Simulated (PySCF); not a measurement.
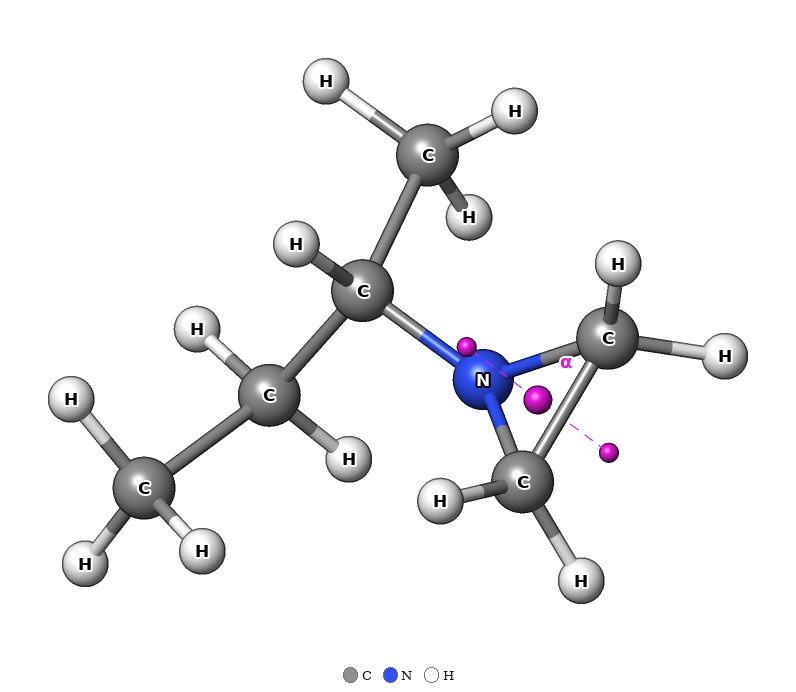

The small points mark where nucleus-independent chemical shifts (NICS) were computed: at the centre of each lettered ring and 1 Å above and below it. Geometry: a frame of a GFN2-xTB molecular-dynamics simulation, not a minimum. Method: GIAO PBE0/pcSseg-1 NMR shielding, non-relativistic, gas phase (PySCF 2.14.0).

Give NICS(0), NICS(1) and the out-of-plane component NICS(1)zz for each ring (means of the two sides).

```csv
ring,members,NICS(0),NICS(1),NICS(1)zz
α,C2N,−42.7,−6.8,−19.6
```

Values in ppm.

Cost: the PBE0/pcSseg-1 NMR shielding run behind this (20 atoms in its input) took 76 s on one thread (processor not recorded).
